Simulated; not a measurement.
# Offsets and T(E) for GaN/AlN

Aim: the band alignment of GaN/AlN and what a thin layer of the second crystal passes. The lead is GaN zinc blende(001) and the layer set into it AlN zinc blende(001), on a common net of side 3.111 Å (-3.3 % and +0.0 % against typed lattice constants near PBE's). Layer spacings come from each crystal relaxed along the normal on that net, and the joins take bond lengths estimated from both crystals. The first steps treat the bulk crystals alone. PBEsol has lattice constants of its own, so the true strain differs. A measured valence offset exists (0.60 eV, GaN higher) and is compared at the end.

Method: PBEsol DFT, plane waves, PAW files, in the first sound run; inputs show where later runs differ.

**1. Starting point**

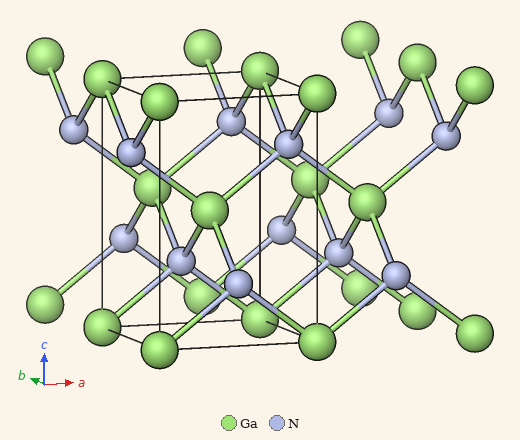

Start, viewed slightly off an axis; gallium green, nitrogen light blue. 2×2×1 cells are drawn. Some periodic images of atoms are drawn too.

**2. Relaxing along the normal, strain -0.0331, crystal GaN zinc blende(001)**

The crystal is held to the common net and relaxed along the normal.

input.yaml reads:

```yaml
crystal:
  lattice:
    - [3.111, 0.0, 0.0]
    - [0.0, 3.111, 0.0]
    - [0.0, 0.0, 4.6552671252]
  atoms:
    - { symbol: Ga, position: [0.0, 0.0, 0.0] }
    - { symbol: "N", position: [0.5, 0.0, 0.25] }
    - { symbol: Ga, position: [0.5, 0.5, 0.5] }
    - { symbol: "N", position: [0.0, 0.5, 0.75] }
kpoints:
  mp_grid: { grid: [8, 8, 6] }
scf:
  occupations: { method: fixed }
  max_iter: 120
hamiltonian:
  xc: pbesol
output: {}
relax:
  f_tol: 0.01
  max_steps: 40
  cell: { fix: [a, b, angles] }
```

Launch:

```sh
> dft run input.yaml --threads 8 --pin off --max-ram 16384MiB --backend cpu --events-out ev --progress --plain --runs-dir out
```

Numbers of over 12 decimals in the logs are rounded to 6 here.

Output:

```text
Engine: dft, aarch64-unknown-linux-gnu
Pseudopotentials: kind: paw
Pseudopotential: Ga, paw, valence charge 13, recommended cutoff 420 eV (normal), Ga.paw
Pseudopotential: N, paw, valence charge 5, recommended cutoff 420 eV (normal), N.paw
Functional definition: PBEsol
  exchange = pbesol_x
  correlation = pbesol_c
Crystal: 4 atoms, lattice volume = 45.055 Å³
Basis set: ecut = 420 eV, 895 PW (Γ), exchange–correlation on 48×48×64 points (8 copies of the dense FFT grid, shifted against one another)
Bands: 22, of which v1, the nominal top of the filled ones, is band 18 counted from 1 (17 counted from 0)
Symmetry: 16 space group operations
Space group: I-4m2 (ITA 119), of the structure as read, at distance tolerance 3.6e-5 Å
k-points: 60 of 384 (time reversal used)
Non-local potential: Ga, projectors of the file, l = 0: 2, l = 1: 2, l = 2: 3, l = 3: 1
Non-local potential: N, projectors of the file, l = 0: 2, l = 1: 2, l = 2: 1
PAW form: soft (Blöchl's): semilocal exchange-correlation on the pseudo side does not see the compensation charge
PAW frozen core: Ga, regenerated for the run's functional, and the local potential with it (the file was generated under x = pbe(κ = 0.804, μ = 0.219515), c = pbe(β = 0.066725))
PAW frozen core: N, regenerated for the run's functional, and the local potential with it (the file was generated under x = pbe(κ = 0.804, μ = 0.219515), c = pbe(β = 0.066725))
PAW one-centre angular grid: Ga, 590 points (default); XC on 64 Gauss nodes
PAW one-centre angular grid: N, 110 points (default); XC on 64 Gauss nodes
Initial density: superposition of atomic densities (neutral atoms: chi_scale 0, normalization atom), corrected by the library's trained network
Initial wavefunctions: pseudopotential atomic-orbital guess
Functional: x = pbesol(κ = 0.804, μ = 0.123457), c = pbesol(β = 0.046)
SCF iter   1: F=—  HF=-8245.645648 eV  |F-HF|=—  |Δ(HF+E_count)|=         —  Δρ=1.22e-2  dr2=6.52e-2  ethr=1.77e-3  ⟨swp⟩=4.4  Hψ=4641  notcnv=0  defer=75
preconditioner: auto → none  [insulator: Δε(μ)=1.562 eV  Ē_g=16.497 eV  n_scr=14 (ndim 8)  ℏωp=33.2 eV  f_vac=0.000  ε∞_Penn≈5.0]
SCF iter   2: F=—  HF=-8245.630424 eV  |F-HF|=—  |Δ(HF+E_count)|=   1.52e-2  Δρ=5.31e-3  dr2=1.13e-2  ethr=1.81e-4  ⟨swp⟩=2.2  Hψ=2411  notcnv=0  defer=120
SCF iter   3: F=—  HF=-8245.627098 eV  |F-HF|=—  |Δ(HF+E_count)|=   3.33e-3  Δρ=5.67e-4  dr2=8.44e-5  ethr=3.15e-5  ⟨swp⟩=2.0  Hψ=1837  notcnv=0  defer=120
SCF iter   4: F=—  HF=-8245.627119 eV  |F-HF|=—  |Δ(HF+E_count)|=   2.08e-5  Δρ=2.98e-4  dr2=1.66e-5  ethr=2.34e-7  ⟨swp⟩=2.4  Hψ=2357  notcnv=0  defer=24
SCF iter   5: F=—  HF=-8245.627124 eV  |F-HF|=—  |Δ(HF+E_count)|=   5.33e-6  Δρ=3.31e-5  dr2=1.53e-7  ethr=4.62e-8  ⟨swp⟩=2.0  Hψ=2401  notcnv=0  defer=36
SCF iter   6: F=-8245.627124 eV  HF=-8245.627124 eV  |F-HF|=1.18e-10  |Δ(HF+E_count)|=   2.65e-7  Δρ=4.39e-6  dr2=4.48e-9  ethr=2.78e-10  ⟨swp⟩=4.0  Hψ=4472  notcnv=0
SCF 1 converged in 6 iterations: F = -8245.627124 eV  dr2 = 4.48e-9
  greatest PAW one-centre occupation: 0.995 electrons in one spin orbital (limit 2), on the Ga atom at site 2 (counted from 0), in its partial waves of l = 2
relax step   1: F+E_penalty+E_count = -8245.62712424 eV  Δ(F+E_penalty+E_count) = +0.000e0 eV  max|allowed force component| = 4.510e-17 eV/Å  Δτ_max = 0.0000 Å  P = +1.679 GPa  Ω = 45.055 Å³  fix = [a, b, alpha, beta, gamma]  reactions: a +4.326, b +4.326 GPa  (6 SCF iters, dr2 threshold 1.00e-7 eV, accepted)
Crystal: 4 atoms, lattice volume = 44.723 Å³
Basis set: ecut = 420 eV, 879 PW (Γ), exchange–correlation on 48×48×64 points (8 copies of the dense FFT grid, shifted against one another)
Initial density: handed on by an earlier stage of this run
Initial wavefunctions: those handed on with the density
iter 1 solved again at ethr=3.29e-6 eV; its pass at ethr=3.10e-3 eV (dr2=1.18e-3 eV) is discarded
SCF iter   1: F=—  HF=-8245.633547 eV  |F-HF|=—  |Δ(HF+E_count)|=         —  Δρ=1.62e-3  dr2=1.24e-3  ethr=3.29e-6  ⟨swp⟩=2.1  Hψ=6025  notcnv=0  defer=59
automatic band count: iteration 1 solves 21 bands in place of 22: the levels show a gap, and the empty bands left out lie too high to hold charge; the band table lists the bands solved (type scf.n_extra_bands for more)
preconditioner: auto → none  [insulator: Δε(μ)=1.729 eV  Ē_g=16.070 eV  n_scr=14 (ndim 8)  ℏωp=33.3 eV  f_vac=0.000  ε∞_Penn≈5.3]
SCF iter   2: F=—  HF=-8245.633280 eV  |F-HF|=—  |Δ(HF+E_count)|=   2.66e-4  Δρ=8.33e-4  dr2=2.43e-4  ethr=3.29e-6  ⟨swp⟩=2.0  Hψ=2455  notcnv=0  defer=60
SCF iter   3: F=—  HF=-8245.633244 eV  |F-HF|=—  |Δ(HF+E_count)|=   3.66e-5  Δρ=2.37e-4  dr2=1.48e-5  ethr=6.74e-7  ⟨swp⟩=2.0  Hψ=1740  notcnv=0  defer=13
SCF iter   4: F=—  HF=-8245.633246 eV  |F-HF|=—  |Δ(HF+E_count)|=   2.76e-6  Δρ=5.88e-5  dr2=9.19e-7  ethr=4.11e-8  ⟨swp⟩=2.2  Hψ=2278  notcnv=0  defer=11
SCF iter   5: F=-8245.633246 eV  HF=-8245.633246 eV  |F-HF|=1.19e-8  |Δ(HF+E_count)|=   4.63e-7  Δρ=1.39e-5  dr2=3.33e-8  ethr=1.11e-9  ⟨swp⟩=4.1  Hψ=4764  notcnv=0
SCF 2 converged in 5 iterations: F = -8245.633246 eV  dr2 = 3.33e-8
relax step   2: F+E_penalty+E_count = -8245.63324595 eV  Δ(F+E_penalty+E_count) = -6.122e-3 eV  max|allowed force component| = 8.674e-17 eV/Å  Δτ_max = 0.0000 Å  P = +3.241 GPa  Ω = 44.723 Å³  energy of the carried Pulay correction = +1.081e-3 eV  fix = [a, b, alpha, beta, gamma]  reactions: a +5.480, b +5.480 GPa  (5 SCF iters, dr2 threshold 4.00e-7 eV, accepted)
Crystal: 4 atoms, lattice volume = 44.550 Å³
iter 1 solved again at ethr=9.07e-7 eV; its pass at ethr=3.10e-3 eV (dr2=3.26e-4 eV) is discarded
SCF iter   1: F=—  HF=-8245.634540 eV  |F-HF|=—  |Δ(HF+E_count)|=         —  Δρ=8.49e-4  dr2=3.38e-4  ethr=9.07e-7  ⟨swp⟩=2.1  Hψ=6024  notcnv=0  defer=60
automatic band count: iteration 1 solves 21 bands in place of 22: the levels show a gap, and the empty bands left out lie too high to hold charge; the band table lists the bands solved (type scf.n_extra_bands for more)
preconditioner: auto → none  [insulator: Δε(μ)=1.757 eV  Ē_g=16.097 eV  n_scr=14 (ndim 8)  ℏωp=33.4 eV  f_vac=0.000  ε∞_Penn≈5.3]
SCF iter   2: F=—  HF=-8245.634490 eV  |F-HF|=—  |Δ(HF+E_count)|=   5.04e-5  Δρ=4.37e-4  dr2=6.57e-5  ethr=9.07e-7  ⟨swp⟩=2.0  Hψ=2442  notcnv=0  defer=60
SCF iter   3: F=—  HF=-8245.634474 eV  |F-HF|=—  |Δ(HF+E_count)|=   1.63e-5  Δρ=1.27e-4  dr2=4.10e-6  ethr=1.82e-7  ⟨swp⟩=2.0  Hψ=1687  notcnv=0  defer=60
SCF iter   4: F=—  HF=-8245.634474 eV  |F-HF|=—  |Δ(HF+E_count)|=   9.56e-7  Δρ=3.13e-5  dr2=2.56e-7  ethr=1.11e-9  ⟨swp⟩=3.4  Hψ=5740  notcnv=0
SCF iter   5: F=-8245.634474 eV  HF=-8245.634474 eV  |F-HF|=3.51e-9  |Δ(HF+E_count)|=   1.41e-7  Δρ=7.18e-6  dr2=8.93e-9  ethr=7.12e-10  ⟨swp⟩=4.0  Hψ=4723  notcnv=0
SCF 3 converged in 5 iterations: F = -8245.634474 eV  dr2 = 8.93e-9
relax step   3: F+E_penalty+E_count = -8245.63447433 eV  Δ(F+E_penalty+E_count) = -1.228e-3 eV  max|allowed force component| = 1.475e-16 eV/Å  Δτ_max = 0.0000 Å  P = +4.075 GPa  Ω = 44.550 Å³  energy of the carried Pulay correction = +1.647e-3 eV  fix = [a, b, alpha, beta, gamma]  reactions: a +6.107, b +6.107 GPa  (5 SCF iters, dr2 threshold 4.00e-7 eV, accepted)
[...]
relax step   4: F+E_penalty+E_count = -8245.63287641 eV  Δ(F+E_penalty+E_count) = +1.598e-3 eV  max|allowed force component| = 1.284e-16 eV/Å  Δτ_max = 0.0000 Å  P = +4.026 GPa  Ω = 44.550 Å³  fix = [a, b, alpha, beta, gamma]  reactions: a +6.074, b +6.074 GPa  stress off target by 7.15e-2 GPa on what of the cell is left free  SCF on the basis re-selected at this cell (its energy is not comparable with the rows above)  (5 SCF iters)
[...]
relax step   5: F+E_penalty+E_count = -8245.63291148 eV  Δ(F+E_penalty+E_count) = -3.507e-5 eV  max|allowed force component| = 1.735e-16 eV/Å  Δτ_max = 0.0000 Å  P = +4.074 GPa  Ω = 44.540 Å³  energy of the carried Pulay correction = +3.286e-5 eV  fix = [a, b, alpha, beta, gamma]  reactions: a +6.110, b +6.110 GPa  (4 SCF iters, dr2 threshold 1.28e-8 eV, accepted)
iter 1 solved again at ethr=2.23e-8 eV; its pass at ethr=3.10e-3 eV (dr2=8.03e-6 eV) is discarded
SCF iter   1: F=—  HF=-8245.632809 eV  |F-HF|=—  |Δ(HF+E_count)|=         —  Δρ=4.33e-6  dr2=2.09e-9  ethr=2.23e-8  ⟨swp⟩=3.1  Hψ=8564  notcnv=0  defer=119
preconditioner: auto → none  [insulator: Δε(μ)=1.754 eV  Ē_g=16.612 eV  n_scr=14 (ndim 8)  ℏωp=33.4 eV  f_vac=0.000  ε∞_Penn≈5.0]
SCF iter   2: F=—  HF=-8245.632831 eV  |F-HF|=—  |Δ(HF+E_count)|=   2.21e-5  Δρ=2.64e-6  dr2=1.55e-9  ethr=5.80e-12  ⟨swp⟩=2.3  Hψ=2449  notcnv=0  defer=37
SCF iter   3: F=—  HF=-8245.632831 eV  |F-HF|=—  |Δ(HF+E_count)|=  4.00e-11  Δρ=1.39e-6  dr2=1.44e-10  ethr=4.30e-12  ⟨swp⟩=2.2  Hψ=2130  notcnv=0  defer=37
SCF iter   4: F=-8245.632831 eV  HF=-8245.632831 eV  |F-HF|=1.82e-11  |Δ(HF+E_count)|=  2.44e-10  Δρ=3.87e-7  dr2=1.18e-11  ethr=1.00e-12  ⟨swp⟩=4.0  Hψ=4598  notcnv=0
SCF 6 converged in 4 iterations: F = -8245.632831 eV  dr2 = 1.18e-11
relax step   6: F+E_penalty+E_count = -8245.63283117 eV  Δ(F+E_penalty+E_count) = +8.031e-5 eV  max|allowed force component| = 1.856e-16 eV/Å  Δτ_max = 0.0000 Å  P = +4.073 GPa  Ω = 44.540 Å³  fix = [a, b, alpha, beta, gamma]  reactions: a +6.110, b +6.110 GPa  stress off target by 3.98e-4 GPa on what of the cell is left free  SCF on the basis re-selected at this cell (its energy is not comparable with the rows above)  (4 SCF iters)
basis re-selected at this cell: Δ(F+E_penalty+E_count) = +8.031e-5 eV, ΔP = -0.000 GPa vs the last step (what re-selecting the basis moved, of the pressure what is left beyond the Pulay correction that the steps carried, after the strain that the cell walked since its last selection, with what the two solves' SCF thresholds leave and, on support functions, any second-order correction that the steps lacked; it is no m [...]
SCF converged after 4 iterations
Free energy (F): -8245.632831 eV
Harris-Foulkes:  -8245.632831 eV  (|F-HF|=1.82e-11)
Internal energy: -8245.632831 eV  (E = F + TS)
E sigma→0 (E₀):  -8245.632831 eV
Fermi energy:    10.010458 eV
--- Per-component energies (eV) ---
  E_band       = -3.037276
  E_kinetic    = 495.120383
  E_local      = -3855.403112  (includes V_loc(G=0)·N_el)
  E_nonlocal   = 951.005165
  E_hartree    = 1774.214991
  E_xc         = -256.087760
  E_vxc        = -268.635941  (∫ρ·V_xc dr)
  E_paw        = -4151.643506  (= ΣΔE_a)
  E_vpaw       = -873.553753  (= ΣTr[D̂ρ^β])
  E_aug_tail   = 0.000079  (compensation charges beyond the density's cutoff)
  E_ewald      = -3204.621226
  E_core_change = 1.782153  (= ΣΔE_core)
  E_smearing   = -0.000000  (= −TS)
  E_closure    = 0.000000  (closes the sum)
  Σ components = -8245.632831   (vs F -8245.632831, Δ=0.00e0)
--- Forces (eV/Å), atoms counted from 1 ---
  atom   1  Ga    -0.00000000    -0.00000000    -0.00000000
  atom   2  N      0.00000000    -0.00000000    -0.00000000
  atom   3  Ga    -0.00000000    -0.00000000    -0.00000000
  atom   4  N      0.00000000     0.00000000     0.00000000
  max |Σ_I F_I| component: 1.04e-16 eV/Å
--- Stress (GPa, compression-positive) ---
        6.110150       0.000000       0.000000
        0.000000       6.110150      -0.000000
        0.000000      -0.000000      -0.000398
  P = ⅓ Tr σ = 4.0733 GPa (40.733 kbar)
--- Relaxed structure (4 steps of the walk, 4 accepted, 2 SCFs on fresh bases) ---
  F+E_penalty+E_count = -8245.63283117 eV   max|allowed force component| = 1.856e-16 eV/Å   (the final SCF, on the basis selected at the relaxed cell)
  cell:  # Å, volume = 44.5398 Å³
    - [3.111, 0.0, 0]
    - [0.0, 3.111, 0]
    - [0, 0, 4.602020]
  atoms:
    - { symbol: Ga, position: [0, 0, 0] }
    - { symbol: N, position: [0.5, 0, 0.250000] }
    - { symbol: Ga, position: [0.5, 0.5, 0.500000] }
    - { symbol: N, position: [0, 0.5, 0.750000] }
```

It took 6.7 s on 8 threads of Arm Neoverse N1, shared host; peak memory 0.45 GiB.

Step by step:

| step | energy less that of the first step (eV) | largest force component (eV/Å) | pressure (GPa) | volume (Å³) |
| --- | --- | --- | --- | --- |
| 1 | 0.0000 | 0.0000 | 1.68 | 45.06 |
| 2 | -0.0061 | 0.0000 | 3.24 | 44.72 |
| 3 | -0.0073 | 0.0000 | 4.07 | 44.55 |
| 4* | -0.0058 | 0.0000 | 4.03 | 44.55 |
| 5 | -0.0058 | 0.0000 | 4.07 | 44.54 |
| 6* | -0.0057 | 0.0000 | 4.07 | 44.54 |

Relaxation steps marked * repeat the geometry before them on a plane-wave basis chosen anew for their cell, so energy and pressure can jump there.

The run keeps the 16 symmetry operations that it works with, so distortions that break them were not tested.

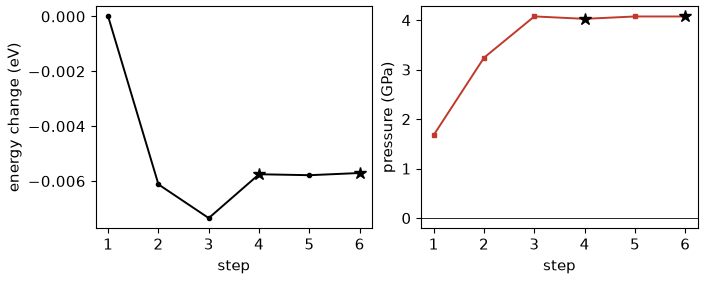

Energy and pressure along the relaxation. Stars mark steps on a basis chosen anew.

| conventional cell, symmetrised | before | after | change |
| --- | --- | --- | --- |
| a (Å) | 3.111 | 3.111 | +0.0 % |
| b (Å) | 3.111 | 3.111 | +0.0 % |
| c (Å) | 4.655 | 4.602 | -1.1 % |
| volume (Å³/atom) | 11.26 | 11.13 | -1.1 % |

Final coordinates:

```xyz
4
Lattice="3.1110 0.0000 0.0000 0.0000 3.1110 0.0000 0.0000 0.0000 4.6020" Properties=species:S:1:pos:R:3 pbc="T T T"
Ga    0.0000    0.0000    0.0000
N     1.5555    0.0000    1.1505
Ga    1.5555    1.5555    2.3010
N     0.0000    1.5555    3.4515
```

This step gave:

```
free energy  : -8245.6328 eV
Fermi energy : 10.01 eV
pressure     : 4.073 GPa
```

The cell shrank by 1.1 % in volume.

**3. The bulk crystal and its band edges, strain -0.0331, crystal GaN zinc blende(001)**

The band edges of this cell are searched, off the mesh as well.

input.yaml, as its differences from that of step 2:

```diff
@@ -4,3 +4,3 @@
     - [0.0, 3.111, 0.0]
-    - [0.0, 0.0, 4.6552671252]
+    - [0.0, 0.0, 4.6020195431]
   atoms:
@@ -12,2 +12,3 @@
   mp_grid: { grid: [8, 8, 6] }
+  band_path: { path: [VBM, CBM], npoints: 24 }
 scf:
@@ -17,6 +18,7 @@
   xc: pbesol
-output: {}
-relax:
-  f_tol: 0.01
-  max_steps: 40
-  cell: { fix: [a, b, angles] }
+output:
+  eigenvalues: true
+checkpoint:
+  write: GaN.run
+  compress: false
+  write_wavefunctions: false
```

Output:

```text
[...]
Crystal: 4 atoms, lattice volume = 44.540 Å³
Basis set: ecut = 420 eV, 879 PW (Γ)
Bands: 22, of which v1, the nominal top of the filled ones, is band 18 counted from 1 (17 counted from 0)
Symmetry: 16 space group operations
[...]
k-points: 60 of 384 (time reversal used)
[...]
SCF iter   1: F=—  HF=-8245.650990 eV  |F-HF|=—  |Δ(HF+E_count)|=         —  Δρ=1.21e-2  dr2=6.34e-2  ethr=1.77e-3  ⟨swp⟩=4.4  Hψ=4628  notcnv=0  defer=91
[...]
SCF iter   6: F=-8245.632829 eV  HF=-8245.632829 eV  |F-HF|=5.00e-10  |Δ(HF+E_count)|=   2.55e-7  Δρ=4.09e-6  dr2=3.58e-9  ethr=2.78e-10  ⟨swp⟩=4.1  Hψ=4132  notcnv=0
SCF 1 converged in 6 iterations: F = -8245.632829 eV  dr2 = 3.58e-9
[...]
NSCF: frozen V_eff on 40 k-points
[...]
SCF converged after 6 iterations
Free energy (F): -8245.632829 eV
[...]
Internal energy: -8245.632829 eV  (E = F + TS)
E sigma→0 (E₀):  -8245.632829 eV
Fermi energy:    10.010468 eV
[...]
--- Band table (eV; the first three rows and the last of 60) ---
  k-point 0: bands = [... 14 lower, 7.3453, 9.7782, 10.0105, 10.0105, 11.7646, 13.3807, 17.1333, 20.2797]
  k-point 1: bands = [... 14 lower, 7.4951, 8.9767, 9.7879, 9.7879, 12.5676, 13.6033, 17.2115, 19.8160]
  k-point 2: bands = [... 14 lower, 7.9182, 7.9182, 9.2254, 9.2254, 13.7716, 14.1537, 17.3687, 18.6304]
  k-point 59: bands = [... 14 lower, 6.0830, 6.0830, 6.1180, 6.1180, 15.8834, 15.8834, 18.4517, 18.4517]
```

Wall time 3.5 s (8 threads); peak memory 0.43 GiB; 23 s of CPU time.

Numbers from this step:

```
gap on the k-mesh   : 1.754 eV
gap on path         : 1.754 eV, by band count; negative where bands overlap
edge places on path : 0, 0 1/A along the path
```

Levels at VBM (eV): -6.71, -2.67, -2.67, -0.23, 0.00, 0.00, 1.75, 3.37, 7.12.

The searched edges give 1.75 eV, as on the mesh.

(Continued in part 2 of 5.)

[Logs are printed without paths, hosts, clocks, repeated set-up lines and the standing remarks that a program may print on its own settings, such as how far it seeks lower states.]

[Hosts, paths, dates, database ids (printed as entryN), source tags and the programs' standing remarks are cut or masked in the printed files.]
